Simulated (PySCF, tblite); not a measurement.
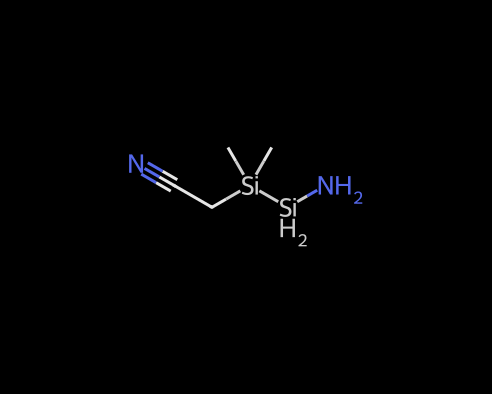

Skeletal drawing of a molecule.

> Give its SMILES.

C[Si](C)(CC#N)[SiH2]N

> What is the molecular formula?

C4H12N2Si2.

> An optimisation with GFN2-xTB gave a structure of which point group?

C1. Other conformers may differ.

The parts below concern this one geometry. Atoms keep their numbers from picture to picture. The computed structure is the end point of a GFN2-xTB optimisation. A GFN2-xTB frequency run at this geometry shows a minimum.

### Shape

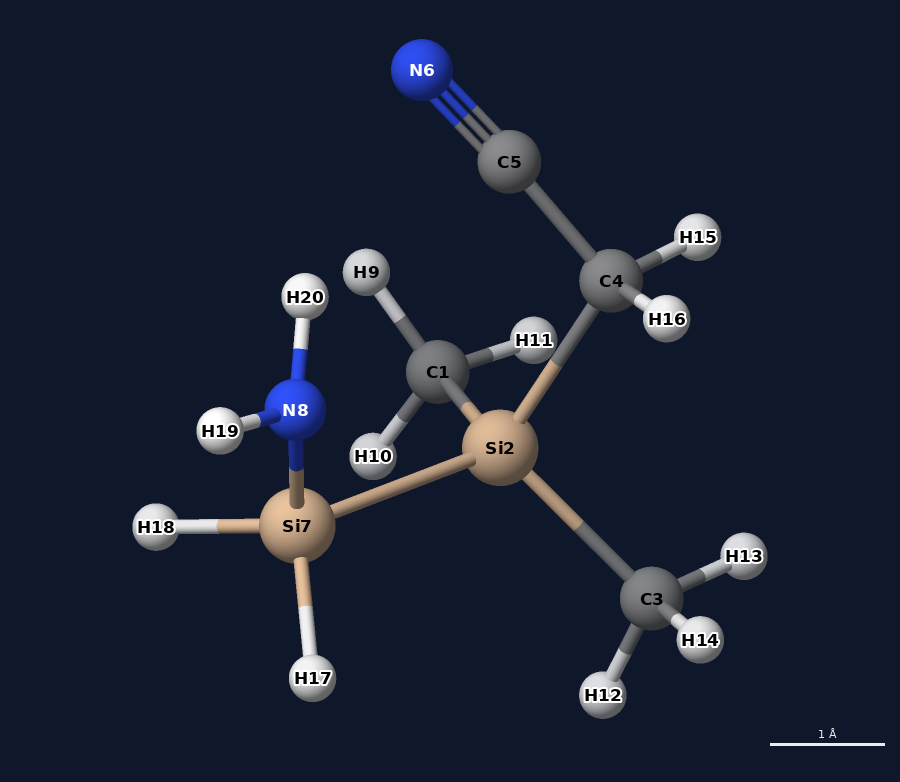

Numbered structure. A GFN2-xTB frequency run at this geometry shows a minimum.

Which atoms are bonded, and how long are the bonds? Leave out bonds to hydrogen.

```csv
bond,length (Å),order
C1–Si2,1.911,single
Si2–C3,1.911,single
Si2–C4,1.950,single
Si2–Si7,2.323,single
C4–C5,1.420,single
C5–N6,1.147,triple
Si7–N8,1.722,single
```

### Electronic properties

A GFN2-xTB frequency run at this geometry shows a minimum. Method: PBE0/pcSseg-1, gas phase (PySCF 2.14.0).

What does the calculation give?

- dipole moment: 3.26 D
- HOMO energy (Kohn–Sham orbital): −7.28 eV
- LUMO energy (Kohn–Sham orbital): −0.40 eV
- HOMO–LUMO gap: 6.87 eV

### Charges

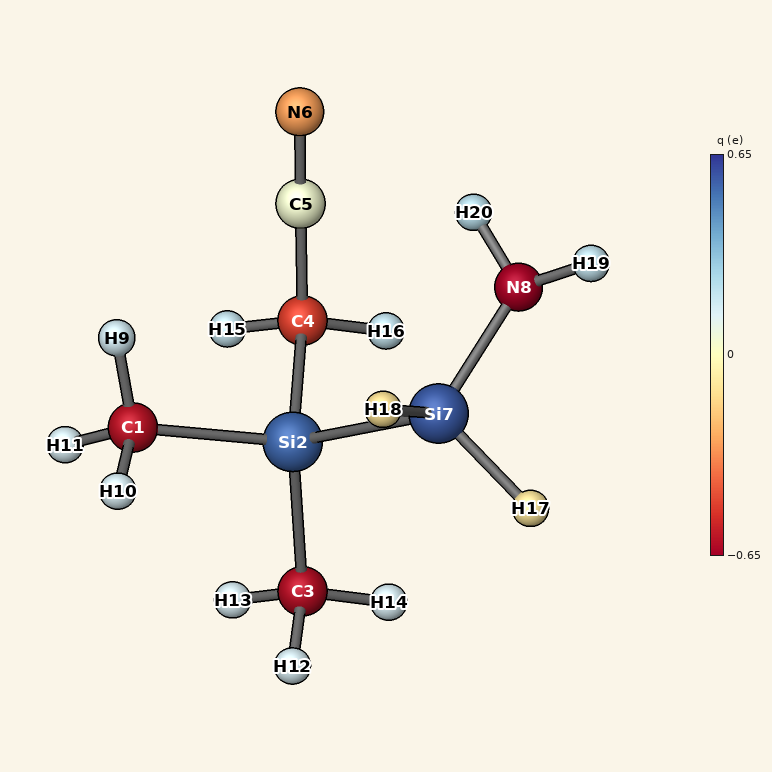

Atoms are coloured by their Mulliken charges. A GFN2-xTB frequency run at this geometry shows a minimum. Level of theory: PBE0/pcSseg-1, gas phase (PySCF 2.14.0).

List the Mulliken charges.

| atom | value (e) |
| --- | --- |
| C1 | −0.59 |
| Si2 | 0.54 |
| C3 | −0.60 |
| C4 | −0.48 |
| C5 | 0.04 |
| N6 | −0.28 |
| Si7 | 0.57 |
| N8 | −0.64 |
| H9 | 0.15 |
| H10 | 0.14 |
| H11 | 0.14 |
| H12 | 0.14 |
| H13 | 0.14 |
| H14 | 0.14 |
| H15 | 0.19 |
| H16 | 0.19 |
| H17 | −0.09 |
| H18 | −0.11 |
| H19 | 0.20 |
| H20 | 0.21 |

### Quadrupole coupling

A GFN2-xTB frequency run at this geometry shows a minimum. Electric field gradients from the ground-state density, PBE0/pcSseg-1 (PySCF 2.14.0), non-relativistic apart from any core potentials.

Give the largest field-gradient component, the quadrupole coupling constant and the asymmetry for 14N at N6 (Q = 20.44 mb), 14N at N8 (Q = 20.44 mb).

```
atom  V_zz (a.u.)  e²qQ/h (MHz)     η
  N6       −0.908         −4.36  0.13
  N8       −0.913         −4.38  0.26
```

Mulliken values depend strongly on the basis set and can even reverse the polarity of a bond. The geometry is semi-empirical. Around Si such bond lengths and angles can be off by a tenth of an ångström or more and by several degrees, and values that hang on the shape move with them.

Wall times with 20 atoms in the input: PBE0/pcSseg-1 NMR shielding in PySCF, 72 s, on one thread of Arm Neoverse N1. Time covers all that its run computed. The hosts were shared with other jobs.
